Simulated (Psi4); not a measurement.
Energy and gradient calculation, with input and output: CuF (charge +1)

The run: energy and gradient calculation of CuF, charge +1, multiplicity 2. Method and program: SVWN5/def2-TZVPP, UKS (Psi4 1.11).

The run did not end well. The geometry is that of the parent species in another charge or spin state. The geometry comes from this level: PBE0-D4/def2-TZVP.

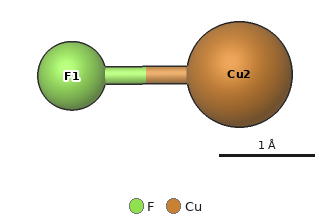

**Figure 1.** The structure (ball-and-stick view, seen at a tilt; atoms are numbered from 1 in the order of the input). Sticks mark near contacts. Bond lengths as drawn: Cu–F 1.76 Å.

### Input (calc.inp)
```
memory 2200 mb

molecule geom {
  1 2
  F      0.751010    -0.268940     0.377080
  Cu    -0.751010     0.268940    -0.377080
  symmetry c1
  no_reorient
  no_com
}

set basis def2-TZVPP
set reference uks
set puream true
set e_convergence 1e-09
set d_convergence 1e-06
set scf_type pk
set dft_radial_points 99
set dft_spherical_points 590
set maxiter 100
set soscf true
set soscf_start_convergence 0.001

result, w = gradient("scf", dft_functional={"name": "SVWN5", "x_functionals": {"LDA_X": {}}, "c_functionals": {"LDA_C_VWN": {}}}, return_wfn=True)
oeprop(w, "MULLIKEN_CHARGES", "QUADRUPOLE", "LOWDIN_CHARGES")
print_variables()
```

Run as:
```bash
psi4 -n 1 calc.inp calc.out
```

### What the program printed
```
Psi4 1.11 release

gradient() will perform analytic gradient computation.

   => Loading Basis Set <=

    Name: DEF2-TZVPP
    Role: ORBITAL
    Keyword: BASIS

         ---------------------------------------------------------
                                   SCF
                              UKS Reference
                        1 Threads,   2098 MiB Core
         ---------------------------------------------------------

  ==> Geometry <==

    Molecular point group: c1
    Full point group: C_inf_v

    Geometry (in Angstrom), charge = 1, multiplicity = 2:

       Center              X                  Y                   Z               Mass
    ------------   -----------------  -----------------  -----------------  -----------------
         F            0.751010000000    -0.268940000000     0.377080000000    18.998403162730
         CU          -0.751010000000     0.268940000000    -0.377080000000    62.929597720000

  Running in c1 symmetry.

  Rotational constants: A = ************  B =      0.26429  C =      0.26429 [cm^-1]
  Rotational constants: A = ************  B =   7923.32041  C =   7923.32041 [MHz]
  Nuclear repulsion =   78.265944935116735

  Charge       = 1
  Multiplicity = 2
  Electrons    = 37
  Nalpha       = 19
  Nbeta        = 18

  ==> Algorithm <==

  SCF Algorithm Type is PK.
  DIIS enabled.
  MOM disabled.
  Fractional occupation disabled.
  Guess Type is SAD.
  Energy threshold   = 1.00e-09
  Density threshold  = 1.00e-06
  Integral threshold = 1.00e-12

  ==> Primary Basis <==

  Basis Set: DEF2-TZVPP
    Blend: DEF2-TZVPP
    Number of shells: 29
    Number of basis functions: 95
    Number of Cartesian functions: 116
    Spherical Harmonics?: true
    Max angular momentum: 4

  ==> DFT Potential <==

   => LibXC <=

    Version 7.1.2

   => Composite Functional: SVWN5 <=

    Slater exchange
    Vosko, Wilk & Nusair (VWN5)

    Deriv               =              1
    GGA                 =          FALSE
    Meta                =          FALSE

    Exchange Hybrid     =          FALSE
    MP2 Hybrid          =          FALSE

   => Exchange Functionals <=

    1.0000         XC_LDA_X

   => Correlation Functionals <=

    1.0000     XC_LDA_C_VWN

   => LibXC Density Thresholds  <==

    XC_LDA_C_VWN:  1.00E-15
    XC_LDA_X:  1.00E-15

   => Molecular Quadrature <=

    Radial Scheme          =       TREUTLER
    Pruning Scheme         =           NONE
    Nuclear Scheme         =       TREUTLER

    Blocking Scheme        =         OCTREE
    BS radius alpha        =              1
    Pruning alpha          =              1
    Radial Points          =             99
    Spherical Points       =            590
    Total Points           =         111960
    Total Blocks           =            907
    Max Points             =            256
    Max Functions          =             94
    Weights Tolerance      =       1.00E-15

  ==> Integral Setup <==

  Using in-core PK algorithm.
   Calculation information:
      Number of atoms:                   2
      Number of AO shells:              29
      Number of primitives:             59
      Number of atomic orbitals:       116
      Number of basis functions:        95

      Integral cutoff                 1.00e-12
      Number of threads:                 1

  Performing in-core PK
  Using 20798160 doubles for integral storage.
  We computed 89413 shell quartets total.
  Whereas there are 94830 unique shell quartets.

  ==> DiskJK: Disk-Based J/K Matrices <==

    J tasked:                  Yes
    K tasked:                   No
    wK tasked:                  No
    Memory [MiB]:             1515
    Schwarz Cutoff:          1E-12

  Cached 100.0% of DFT collocation blocks in 0.057 [GiB].

  Minimum eigenvalue in the overlap matrix is 8.8798142972E-03.
  Reciprocal condition number of the overlap matrix is 2.2723542281E-03.
    Using symmetric orthogonalization.

  ==> Pre-Iterations <==

  SCF Guess: Superposition of Atomic Densities via on-the-fly atomic UHF (no occupation information).

   -------------------------
    Irrep   Nso     Nmo
   -------------------------
     A         95      95
   -------------------------
    Total      95      95
   -------------------------

  ==> Iterations <==

                        Total Energy        Delta E     RMS |[F,P]|

   @UKS iter SAD: -1734.66583336117287   -1.73467e+03   0.00000e+00
   @UKS iter   1: -1733.24410704632237    1.42173e+00   4.67443e-02 DIIS/ADIIS
   @UKS iter   2: -1697.15633335269490    3.60878e+01   1.01827e-01 ADIIS
   @UKS iter   3: -1732.41299349972996   -3.52567e+01   5.08736e-02 DIIS/ADIIS
   @UKS iter   4: -1736.42189538217622   -4.00890e+00   8.57559e-03 DIIS/ADIIS
   @UKS iter   5: -1736.11732262109331    3.04573e-01   1.38183e-02 DIIS/ADIIS
   @UKS iter   6: -1736.49104541793372   -3.73723e-01   7.64335e-03 DIIS/ADIIS
   @UKS iter   7: -1736.59273772025290   -1.01692e-01   3.17569e-03 DIIS/ADIIS
   @UKS iter   8: -1736.54529188452170    4.74458e-02   4.83594e-03 DIIS/ADIIS
   @UKS iter   9: -1736.56874968808665   -2.34578e-02   4.32863e-03 DIIS/ADIIS
[... 81 lines of further cycles ...]
   @UKS iter  91: -1736.60461020916000    4.98472e-03   2.32327e-03 DIIS/ADIIS
   @UKS iter  92: -1736.60652608173427   -1.91587e-03   2.15561e-03 DIIS/ADIIS
   @UKS iter  93: -1736.61102218829183   -4.49611e-03   1.74729e-03 DIIS/ADIIS
   @UKS iter  94: -1736.60438170337989    6.64048e-03   2.27807e-03 DIIS/ADIIS
   @UKS iter  95: -1736.59960035968879    4.78134e-03   2.65641e-03 DIIS/ADIIS
   @UKS iter  96: -1736.60939983382968   -9.79947e-03   1.87792e-03 DIIS/ADIIS
   @UKS iter  97: -1736.60405447205153    5.34536e-03   2.39877e-03 DIIS/ADIIS
   @UKS iter  98: -1736.61090541196813   -6.85094e-03   1.85385e-03 DIIS/ADIIS
   @UKS iter  99: -1736.61885430174584   -7.94889e-03   8.61909e-04 DIIS/ADIIS
   @UKS iter 100: -1736.61792267139890    9.31630e-04   9.90696e-04 SOKS, nmicro=5

PsiException: Could not converge SCF iterations in 100 iterations.

  Failed to converge.

psi4.driver.p4util.exceptions.SCFConvergenceError: Could not converge SCF iterations in 100 iterations.

Printing out the relevant lines from the Psithon --> Python processed input file:
    core.set_global_option("DFT_RADIAL_POINTS", 99)
    core.set_global_option("DFT_SPHERICAL_POINTS", 590)
    core.set_global_option("MAXITER", 100)
    core.set_global_option("SOSCF", "true")
    core.set_global_option("SOSCF_START_CONVERGENCE", 0.001)
--> result, w = gradient("scf", dft_functional={"name": "SVWN5", "x_functionals": {"LDA_X": {}}, "c_functionals": {"LDA_C_VWN": {}}}, return_wfn=True)
    oeprop(w, "MULLIKEN_CHARGES", "QUADRUPOLE", "LOWDIN_CHARGES")
    print_variables()

!-------------------------------------------------------!
!                                                       !
!  Could not converge SCF iterations in 100 iterations. !
!                                                       !
!-------------------------------------------------------!

    Psi4 run time: 0:01:45.07
```

### What the run reported

| quantity | value |
| --- | --- |
| outcome | not converged |
| hardware | 1 thread of Intel Xeon @ 2.50GHz (Skylake/Cascade Lake), 189 GiB of memory available, shared host |
| wall time | 1.8 min |
| peak memory | 0.46 GiB |

### Diagnosis

The run did not converge: “Could not converge SCF iterations in 100 iterations.” Its last values are not results.
